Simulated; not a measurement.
# From PBE to G0W0: MgI2/MgI2 (1T bilayer)

How far does one-shot GW move the PBE gap of MgI2/MgI2 (1T bilayer)?

Main program and level: unnamed code; PBE, then G0W0 on it, plane waves, PAW.

## 1. Starting point

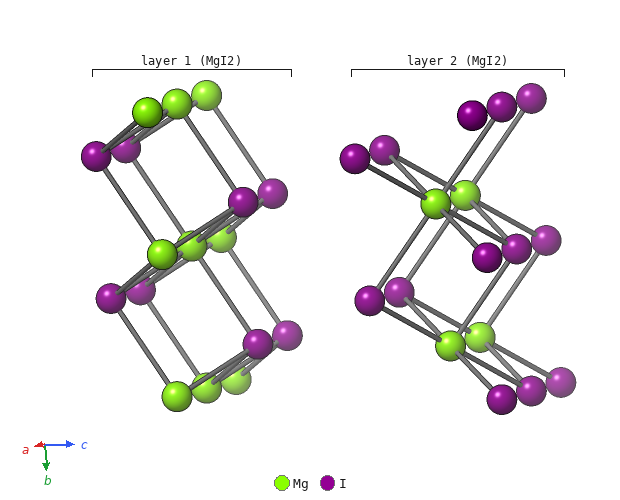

Start, viewed from the side, with the c axis across the page; magnesium green, iodine purple. 2×2×1 cells are drawn. Bonds to atoms that aren't drawn are left out. Some periodic images of atoms are drawn too.

The cell holds 6 atoms: 2 Mg and 4 I. Its edges and angles: a = 4.210 Å, b = 4.210 Å, c = 47.000 Å, α = 90.0°, β = 90.0°, γ = 120.0°. Regions: layer 1 (MgI2), 3 atoms (1 Mg and 2 I); layer 2 (MgI2), 3 atoms (1 Mg and 2 I). Vacuum lies along c.

The start is a generated structure, not a measured one. At the settings of the band run the largest force is still 0.10 eV/Å. Spin-orbit coupling is left out unless a step names it. The default PAW set here is soft_2. Its files were made with PBE. The Coulomb interaction is cut off across the vacuum.

## 2. Relaxation

A relaxation at this level of theory: leftover forces would pass straight into the levels.

This step: DFT, PBE-D3(BJ), plane waves, PAW.

File input.yaml:

```yaml
crystal:
  lattice:
    - [4.21, 0.0, 0.0]
    - [-2.105, 3.6459669499, 0.0]
    - [0.0, 0.0, 47.0]
  atoms:
    - { symbol: Mg, position: [0.0, 0.0, 0.4304255319] }
    - { symbol: I, position: [0.3333333333, 0.6666666667, 0.4659574468] }
    - { symbol: I, position: [0.6666666667, 0.3333333333, 0.3948936171] }
    - { symbol: Mg, position: [0.3333333333, 0.6666666667, 0.5695744681] }
    - { symbol: I, position: [0.0, 0.0, 0.6051063829] }
    - { symbol: I, position: [0.6666666667, 0.3333333333, 0.5340425532] }
  periodic: [true, true, false]
kpoints:
  mp_grid: { grid: [6, 6, 1] }
hamiltonian:
  xc: pbe
  dispersion: d3bj
scf:
  occupations: { method: fermi_dirac, width: 0.02 }
relax:
  f_tol: 0.01
  max_steps: 100
  cell: {}
```

Command:

```sh
$ dft run input.yaml --threads 4 --pin off --max-ram 17510MiB --backend cpu --events-out ev --progress --plain --runs-dir out
```

Numbers of over 12 decimals in the logs are rounded to 6 here.

Log:

```text
Engine: dft, aarch64-unknown-linux-gnu
Pseudopotentials: kind: paw
Pseudopotential: Mg, paw, valence charge 10, recommended cutoff 420 eV (normal), Mg.paw
Pseudopotential: I, paw, valence charge 17, recommended cutoff 420 eV (normal), I.paw
Functional definition: PBE
  parameter kappa = 0.804
  parameter beta = 0.066725
  exchange = pbe_x(kappa = kappa, mu = beta*pi^2/3)
  correlation = pbe_c(beta = beta)
Crystal: 6 atoms, lattice volume = 721.427 Å³
Basis set: ecut = 420 eV, 13939 PW (Γ), exchange–correlation on 60×60×640 points (8 copies of the dense FFT grid, shifted against one another)
Bands: 53, of which v1, the nominal top of the filled ones, is band 44 counted from 1 (43 counted from 0)
Symmetry: 6 space group operations
Space group: P3m1 (ITA 156), of the structure as read, at distance tolerance 9.0e-5 Å
k-points: 7 of 36 (time reversal used)
Non-local potential: Mg, projectors of the file, l = 0: 3, l = 1: 2, l = 2: 1
Non-local potential: I, projectors of the file, l = 0: 2, l = 1: 2, l = 2: 2, l = 3: 2
PAW form: soft (Blöchl's): semilocal exchange-correlation on the pseudo side does not see the compensation charge
PAW one-centre angular grid: Mg, 110 points (default); XC on 64 Gauss nodes
PAW one-centre angular grid: I, 590 points (default); XC on 64 Gauss nodes
Initial density: superposition of atomic densities (neutral atoms: chi_scale 0, normalization atom), corrected by the library's trained network
Initial wavefunctions: pseudopotential atomic-orbital guess
Functional: x = pbe(κ = 0.804, μ = 0.219515), c = pbe(β = 0.066725)
SCF iter   1: F=—  HF=-33907.162968 eV  |F-HF|=—  |Δ(HF+E_count)|=         —  Δρ=4.80e-4  dr2=6.89e-3  ethr=1.77e-3  ⟨swp⟩=22.6  Hψ=2599  notcnv=0  defer=2
preconditioner: auto → Resta (q_TF=auto, 1.921 Å⁻¹)  ε∞=1.6  [insulator: Δε(μ)=3.532 eV  Ē_g=9.864 eV  σ=0.020 eV  W_gap=1.00  n_scr=106 (ndim 8)  ℏωp=7.8 eV  f_vac=0.710  D(μ)=0.00/eV (n_scr^D=0)  ε∞_Penn≈1.6  vacuum switching on, ρ_ref=7.1e-3 e/Å³]
SCF iter   2: F=—  HF=-33907.159192 eV  |F-HF|=—  |Δ(HF+E_count)|=   3.78e-3  Δρ=3.06e-4  dr2=2.05e-3  ethr=7.83e-6  ⟨swp⟩=4.7  Hψ=978  notcnv=0  defer=25
SCF iter   3: F=—  HF=-33907.159099 eV  |F-HF|=—  |Δ(HF+E_count)|=   9.38e-5  Δρ=1.52e-4  dr2=2.76e-4  ethr=2.33e-6  ⟨swp⟩=2.7  Hψ=493  notcnv=0  defer=25
SCF iter   4: F=—  HF=-33907.159314 eV  |F-HF|=—  |Δ(HF+E_count)|=   2.15e-4  Δρ=5.66e-5  dr2=3.26e-5  ethr=3.14e-7  ⟨swp⟩=3.3  Hψ=578  notcnv=0  defer=25
SCF iter   5: F=—  HF=-33907.159177 eV  |F-HF|=—  |Δ(HF+E_count)|=   1.36e-4  Δρ=1.78e-5  dr2=2.56e-6  ethr=3.70e-8  ⟨swp⟩=2.9  Hψ=544  notcnv=0  defer=25
SCF iter   6: F=—  HF=-33907.159182 eV  |F-HF|=—  |Δ(HF+E_count)|=   4.14e-6  Δρ=6.06e-6  dr2=9.23e-7  ethr=2.91e-9  ⟨swp⟩=2.9  Hψ=631  notcnv=0  defer=25
SCF iter   7: F=—  HF=-33907.159182 eV  |F-HF|=—  |Δ(HF+E_count)|=   2.38e-8  Δρ=2.68e-6  dr2=1.05e-7  ethr=1.05e-9  ⟨swp⟩=3.3  Hψ=546  notcnv=0  defer=25
SCF iter   8: F=-33907.159182 eV  HF=-33907.159182 eV  |F-HF|=1.14e-7  |Δ(HF+E_count)|=   1.05e-7  Δρ=1.03e-6  dr2=6.41e-9  ethr=1.14e-10  ⟨swp⟩=6.4  Hψ=1285  notcnv=0
SCF 1 converged in 8 iterations: F = -33907.159182 eV  dr2 = 6.41e-9
  greatest PAW one-centre occupation: 1.000 electrons in one spin orbital (limit 2), on the Mg atom at site 3 (counted from 0), in its partial waves of l = 0
relax step   1: F+E_penalty+E_count = -33907.15918183 eV  Δ(F+E_penalty+E_count) = +0.000e0 eV  max|allowed force component| = 2.251e-1 eV/Å  Δτ_max = 0.0000 Å  P = -1.632 N/m  Ω = 721.427 Å³  fix = [c, alpha, beta]  reactions: c -0.000 N/m  (8 SCF iters, dr2 threshold 1.00e-7 eV, accepted)
[...]
relax step   2: F+E_penalty+E_count = -33907.18720802 eV  Δ(F+E_penalty+E_count) = -2.803e-2 eV  max|allowed force component| = 1.762e-1 eV/Å  Δτ_max = 0.1927 Å  P = -0.591 N/m  Ω = 711.602 Å³  energy of the carried Pulay correction = +2.362e-4 eV  fix = [c, alpha, beta]  reactions: c -0.000 N/m  (7 SCF iters, dr2 threshold 6.00e-7 eV, accepted)
[...]
relax step   3: F+E_penalty+E_count = -33907.19916007 eV  Δ(F+E_penalty+E_count) = -1.195e-2 eV  max|allowed force component| = 7.457e-2 eV/Å  Δτ_max = 0.0304 Å  P = -0.582 N/m  Ω = 706.940 Å³  energy of the carried Pulay correction = +3.494e-4 eV  fix = [c, alpha, beta]  reactions: c -0.000 N/m  (5 SCF iters, dr2 threshold 6.00e-7 eV, accepted)
[...]
relax step   4: F+E_penalty+E_count = -33907.20681064 eV  Δ(F+E_penalty+E_count) = -7.651e-3 eV  max|allowed force component| = 1.661e-2 eV/Å  Δτ_max = 0.0259 Å  P = -0.121 N/m  Ω = 695.588 Å³  energy of the carried Pulay correction = +6.282e-4 eV  fix = [c, alpha, beta]  reactions: c -0.000 N/m  (6 SCF iters, dr2 threshold 3.48e-7 eV, accepted)
[...]
relax step   5: F+E_penalty+E_count = -33907.20711952 eV  Δ(F+E_penalty+E_count) = -3.089e-4 eV  max|allowed force component| = 6.391e-3 eV/Å  Δτ_max = 0.0107 Å  P = +0.023 N/m  Ω = 693.854 Å³  energy of the carried Pulay correction = +6.712e-4 eV  fix = [c, alpha, beta]  reactions: c +0.000 N/m  (6 SCF iters, dr2 threshold 1.73e-8 eV, accepted)
[...]
relax step   6: F+E_penalty+E_count = -33907.20642186 eV  Δ(F+E_penalty+E_count) = +6.977e-4 eV  max|allowed force component| = 6.385e-3 eV/Å  Δτ_max = 0.0000 Å  P = +0.024 N/m  Ω = 693.854 Å³  fix = [c, alpha, beta]  reactions: c +0.000 N/m  stress off target by 2.43e-2 N/m on what of the cell is left free  SCF on the basis re-selected at this cell (its energy is not comparable with the rows above)  (6 SCF iters)
basis re-selected at this cell: Δ(F+E_penalty+E_count) = +6.977e-4 eV, ΔP = +0.001 N/m vs the last step (what re-selecting the basis moved, of the pressure what is left beyond the Pulay correction that the steps carried, after the strain that the cell walked since its last selection, with what the two solves' SCF thresholds leave and, on support functions, any second-order correction that the steps lacked; it is no m [...]
SCF converged after 6 iterations
Free energy (F): -33907.206422 eV
Harris-Foulkes:  -33907.206422 eV  (|F-HF|=5.82e-11)
Internal energy: -33907.206422 eV  (E = F + TS)
E sigma→0 (E₀):  -33907.206422 eV
Fermi energy:    -4.557179 eV
--- Per-component energies (eV) ---
  E_band       = -3232.826618
  E_kinetic    = 908.168501
  E_local      = -363535.712761  (includes V_loc(G=0)·N_el)
  E_nonlocal   = -171.205539
  E_hartree    = 180941.571326
  E_xc         = -570.587605
  E_vxc        = -589.711920  (∫ρ·V_xc dr)
  E_paw        = -19852.594351  (= ΣΔE_a)
  E_vpaw       = -1727.507871  (= ΣTr[D̂ρ^β])
  E_aug_tail   = -0.000062  (compensation charges beyond the density's cutoff)
  E_ewald      = 168374.794859
  E_disp       = -1.640790  (pairwise vdW)
  E_smearing   = -0.000000  (= −TS)
  E_closure    = 0.000000  (closes the sum)
  Σ components = -33907.206422   (vs F -33907.206422, Δ=0.00e0)
--- Forces (eV/Å), atoms counted from 1 ---
  atom   1  Mg     0.00000000     0.00000000     0.00033995
  atom   2  I      0.00000000     0.00000000     0.00316073
  atom   3  I      0.00000000    -0.00000000    -0.00638523
  atom   4  Mg     0.00000000    -0.00000000    -0.00008436
  atom   5  I      0.00000000    -0.00000000     0.00630388
  atom   6  I      0.00000000     0.00000000    -0.00333477
  max |Σ_I F_I| component: 2.06e-7 eV/Å
--- 2D stress c σ (N/m, compression-positive) ---
        0.024345       0.000000       0.000000
       -0.000000       0.024345      -0.000000
        0.000000      -0.000000       0.000000
  P = ½ c Tr σ = 0.0243 N/m
--- Relaxed structure (5 steps of the walk, 5 accepted, 1 SCFs on fresh bases) ---
  F+E_penalty+E_count = -33907.20642186 eV   max|allowed force component| = 6.385e-3 eV/Å   (the final SCF, on the basis selected at the relaxed cell)
  cell:  # Å, volume = 693.8537 Å³
    - [4.128761, 0.0, 0]
    - [-2.064380, 3.575612, 0]
    - [0, 0, 47.0]
  atoms:
    - { symbol: Mg, position: [-4.642304550589937e-18, 0, 0.427182] }
    - { symbol: I, position: [0.333333, 0.666667, 0.462853] }
    - { symbol: I, position: [0.666667, 0.333333, 0.391435] }
    - { symbol: Mg, position: [0.333333, 0.666667, 0.572822] }
    - { symbol: I, position: [4.949474812436177e-18, 0, 0.608565] }
    - { symbol: I, position: [0.666667, 0.333333, 0.537144] }
```

The job ended after 34 s (4 threads of Arm Neoverse V1, shared host; peak memory 1.1 GiB; 2.2 min of CPU time).

Relaxation path:

```tsv
step	energy less that of the first step (eV)	largest force component (eV/Å)	volume (Å³)
1	0.0000	0.2251	721.43
2	-0.0280	0.1762	711.60
3	-0.0400	0.0746	706.94
4	-0.0476	0.0166	695.59
5	-0.0479	0.0064	693.85
6*	-0.0472	0.0064	693.85
```

Relaxation steps marked * repeat the geometry before them on a plane-wave basis chosen anew for their cell, so energy and pressure can jump there.

Forces are held to the 6 operations that the run works with; a distortion that breaks them can't arise in this run.

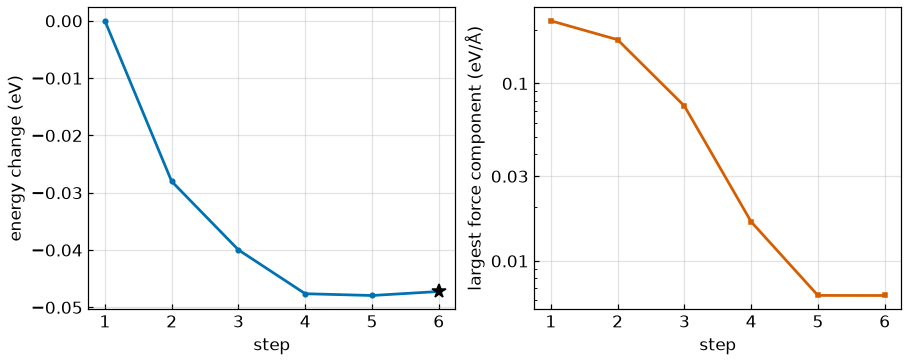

Energy and largest force along the relaxation. Stars mark steps on a basis chosen anew.

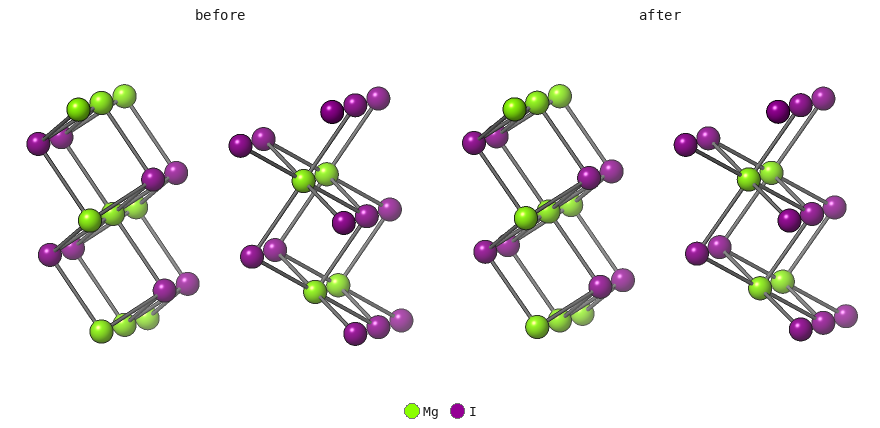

The structure before and after the relaxation, drawn at the same scale. Bonds to atoms that aren't drawn are left out.

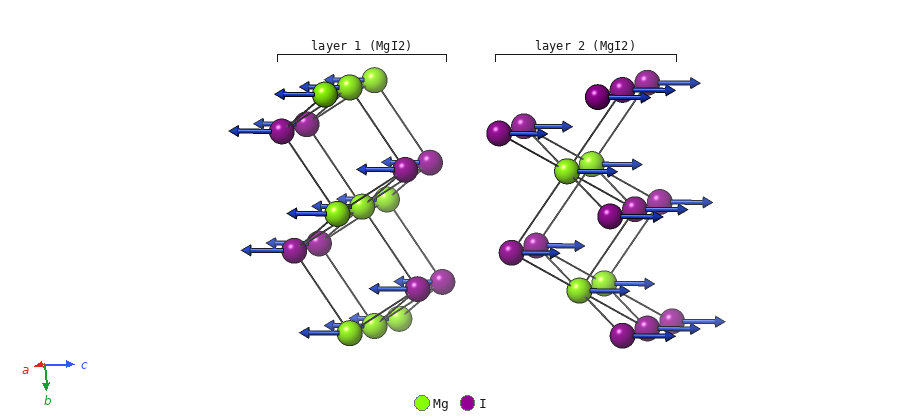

Displacements in the relaxation, exaggerated, measured against the changing cell; the longest in the cell stands for 0.16 Å. Bonds to atoms that aren't drawn are left out. 2×2×1 cells are drawn. Some periodic images of atoms are drawn too.

```tsv
cell as run	before	after	change
a (Å)	4.210	4.129	-1.9 %
b (Å)	4.210	4.129	-1.9 %
```

The atoms that moved most (Å, along periodic axes as changes of fractional coordinates times the final cell, across vacuum about the mean position):

```tsv
atom	dx	dy	dz	length
I3	0.000	0.000	-0.163	0.163
I5	0.000	0.000	0.163	0.163
Mg4	0.000	0.000	0.153	0.153
Mg1	0.000	0.000	-0.152	0.152
I2	0.000	0.000	-0.146	0.146
I6	0.000	0.000	0.146	0.146
```

Final coordinates:

```xyz
6
Lattice="4.1288 0.0000 0.0000 -2.0644 3.5756 0.0000 0.0000 0.0000 47.0000" Properties=species:S:1:pos:R:3
Mg    0.0000    0.0000   20.0775
I     0.0000    2.3837   21.7541
I     2.0644    1.1919   18.3974
Mg    0.0000    2.3837   26.9226
I     0.0000    0.0000   28.6025
I     2.0644    1.1919   25.2458
```

## 3. Bands along the symmetry lines

The cheap functional maps the bands first; the places of the edges decide which points the dearer methods must see.

This step: DFT, PBE, plane waves, PAW.

The cell differs from the one that the last finished run ended in (c 47.000 → 43.600 Å).

File input.yaml:

```yaml
crystal:
  lattice:
    - [4.1287607801, 0.0, 0.0]
    - [-2.06438039, 3.5756117217, 0.0]
    - [0.0, 0.0, 43.6]
  atoms:
    - { symbol: Mg, position: [0.0, 0.0, 0.4215036239] }
    - { symbol: I, position: [0.3333333333, 0.6666666667, 0.4599560001] }
    - { symbol: I, position: [0.6666666667, 0.3333333333, 0.3829690009] }
    - { symbol: Mg, position: [0.3333333333, 0.6666666667, 0.5785012685] }
    - { symbol: I, position: [0.0, 0.0, 0.6170309991] }
    - { symbol: I, position: [0.6666666667, 0.3333333333, 0.540040629] }
  periodic: [true, true, false]
kpoints:
  mp_grid: { grid: [6, 6, 1] }
  band_path:
    path:
      - [0, 0, 0]
      - [0.5, 0, 0]
      - [0.3333333333333, 0.3333333333333, 0]
      - [0, 0, 0]
    npoints: 10
hamiltonian:
  xc: pbe
scf:
  occupations: { method: fermi_dirac, width: 0.02 }
  n_extra_bands: 6
output:
  eigenvalues: true
  forces: true
  stress: true
  write_density: true
  write_potential: true
  elf: true
  volumetric_format: npy
```

Log:

```text
[...]
Crystal: 6 atoms, lattice volume = 643.660 Å³
Basis set: ecut = 420 eV, 12409 PW (Γ), exchange–correlation on 60×60×600 points (8 copies of the dense FFT grid, shifted against one another)
Bands: 50, of which v1, the nominal top of the filled ones, is band 44 counted from 1 (43 counted from 0)
Symmetry: 6 space group operations
[...]
k-points: 7 of 36 (time reversal used)
[...]
SCF iter   1: F=—  HF=-33905.568697 eV  |F-HF|=—  |Δ(HF+E_count)|=         —  Δρ=5.10e-4  dr2=5.08e-3  ethr=1.77e-3  ⟨swp⟩=23.9  Hψ=2459  notcnv=0
[...]
SCF iter   7: F=-33905.565627 eV  HF=-33905.565626 eV  |F-HF|=1.91e-7  |Δ(HF+E_count)|=   1.52e-7  Δρ=2.11e-6  dr2=6.64e-8  ethr=1.14e-10  ⟨swp⟩=27.4  Hψ=3428  notcnv=0
SCF 1 converged in 7 iterations: F = -33905.565627 eV  dr2 = 6.64e-8
[...]
NSCF: frozen V_eff on 31 k-points
WARN: The input density's exchange-correlation potential varies sharply where the density is thin. Do not read a vacuum level from v_tot or v_xc, or from such a field of the output density. On a cell that repeats whose density bears no net charge and no dipole along the vacuum's axis use v_es (v_loc + v_h of the components); under efield.dipole_correction with no amplitude use v_es + v_field, which holds any external [...]
SCF converged after 7 iterations
Free energy (F): -33905.565627 eV
[...]
Internal energy: -33905.565627 eV  (E = F + TS)
E sigma→0 (E₀):  -33905.565627 eV
Fermi energy:    -4.556979 eV
[...]
--- Forces (eV/Å), atoms counted from 1 ---
  atom   1  Mg     0.00000000     0.00000000    -0.02614364
  atom   2  I     -0.00000000     0.00000000    -0.00669353
  atom   3  I      0.00000000    -0.00000000    -0.10265195
  atom   4  Mg     0.00000000     0.00000000     0.02658077
  atom   5  I      0.00000000     0.00000000     0.10239304
  atom   6  I     -0.00000000     0.00000000     0.00648499
  max |Σ_I F_I| component: 3.03e-5 eV/Å
--- 2D stress c σ (N/m, compression-positive) ---
        1.945622      -0.000000       0.000000
       -0.000000       1.945622       0.000000
        0.000000       0.000000       0.000000
  P = ½ c Tr σ = 1.9456 N/m
--- Band table (eV; the first three rows and the last of 7) ---
  k-point 0: bands = [... 40 lower, -6.3805, -6.3805, -6.3266, -6.3266, -2.3708, -1.8828 (-1.8828°), -1.4303 (-1.4303°), -1.3668 (-1.3668°), ... 2 higher]
  k-point 1: bands = [... 40 lower, -6.8930, -6.6035, -6.4892, -6.4053, -1.6279 (-1.6279°), -1.5064 (-1.5064°), -0.8404 (-0.8404°), -0.7248 (-0.7249°), ... 2 higher]
  k-point 2: bands = [... 40 lower, -7.0810, -6.8005, -6.7602, -6.6448, -2.3233, -2.2038, -0.9825, -0.7619, ... 2 higher]
  k-point 6: bands = [... 40 lower, -7.3516, -7.1720, -7.1646, -6.9946, -1.9716, -1.9145, -0.2631, 0.0122, ... 2 higher]
  ° read free of the cell's end (the report's vacuum.weakly_bound_levels)
```

It took 21 s on 4 threads; peak memory 1.4 GiB.

Reading the cycles: dr2 is the Hartree energy of the density residual (eV), the measure of convergence; HF is the Harris–Foulkes estimate of the energy, which meets the free energy F at convergence.

This step gave:

| Quantity | Value |
| --- | --- |
| filled bands | 44 |
| gap | 3.545 eV |
| valence top at | Γ |
| conduction bottom at | M |
| least direct gap | 3.956 eV |
| cell height | 43.60 Å |
| thickness between outer atoms | 10.21 Å |
| ionisation potential (top face) | 6.324 eV |
| electron affinity (top face) | 2.779 eV |

The gap is indirect, with the least direct gap 0.41 eV higher.

The electronic bands at the labelled points (eV, zero at the top of the highest nominally filled band):

```tsv
point	band 41	band 42	band 43	band 44	band 45	band 46	band 47	band 48
Γ	-0.05	-0.05	0.00	0.00	3.96	4.44	4.90	4.96
M	-0.87	-0.66	-0.57	-0.44	3.54	3.69	5.27	5.36
K	-1.03	-0.85	-0.84	-0.67	4.35	4.41	6.06	6.34
Γ	-0.05	-0.05	0.00	0.00	3.96	4.44	4.90	4.96
```

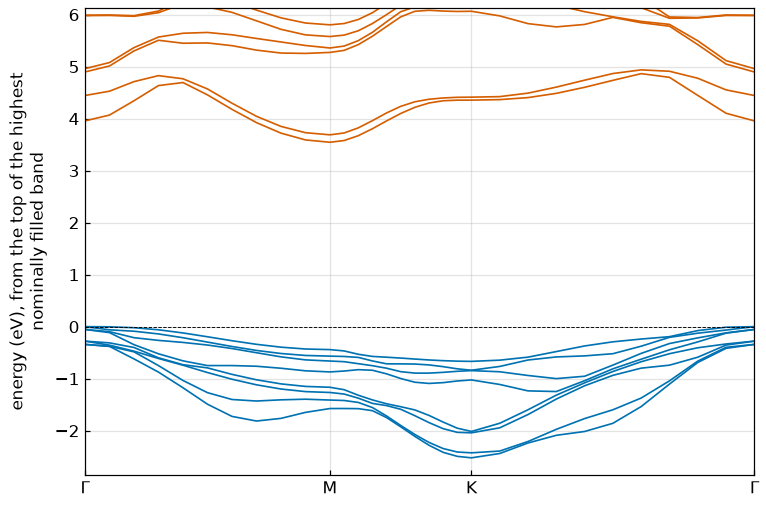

Electronic bands along the path; lines of filled and empty bands in two colours.

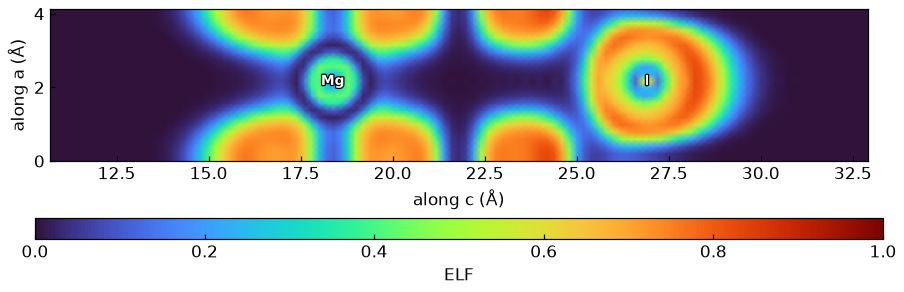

ELF in the ca plane at fractional y = 0.000, with atoms of Mg and I within 0.2 Å of it. It is the smooth field of the valence electrons, not physical close to the nuclei. The map starts off the cell's origin, so that atoms lie inside it. The far vacuum is left out of the map.

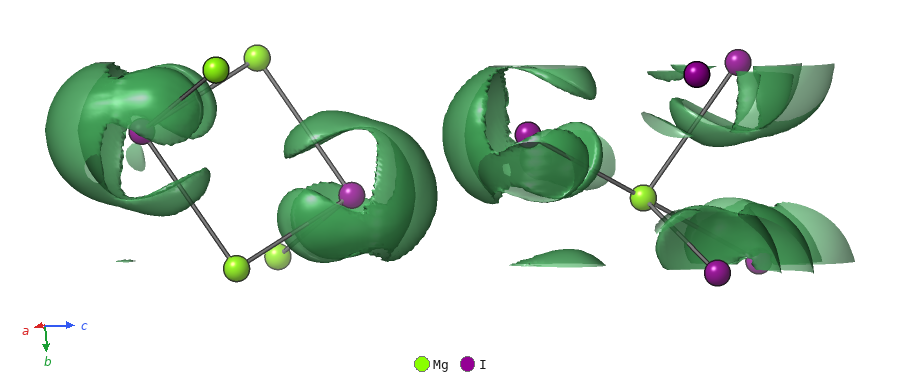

Surface of ELF = 0.75. Bonds to atoms that aren't drawn are left out.

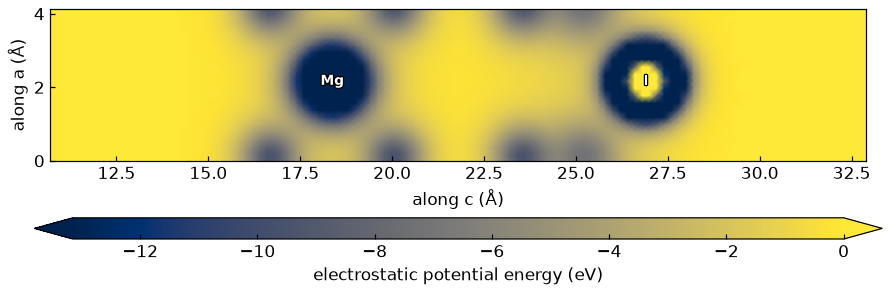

Electrostatic potential energy in the ca plane at fractional y = 0.000, with atoms of Mg and I within 0.2 Å of it. With pseudopotentials it is smooth inside the atoms' cores, unlike the true potential. The map starts off the cell's origin, so that atoms lie inside it. The far vacuum is left out of the map.

[end of part 1 of 2]

[Paths, hosts, dates, memory and timing lines, banners, echoed tables and standing remarks are left out of the program output.]

[Logs are printed without paths, hosts, clocks, repeated set-up lines and the standing remarks that a program may print on its own settings, such as how far it seeks lower states.]

[Runs of the session that timed out or met a known fault of the program may be left out.]

[Cells called generated may have been cut or substituted from an entry of the Crystallography Open Database or the Materials Project.]

[Hosts, paths, dates, database ids (printed as entryN), source tags and the programs' standing remarks are cut or masked in the printed files.]
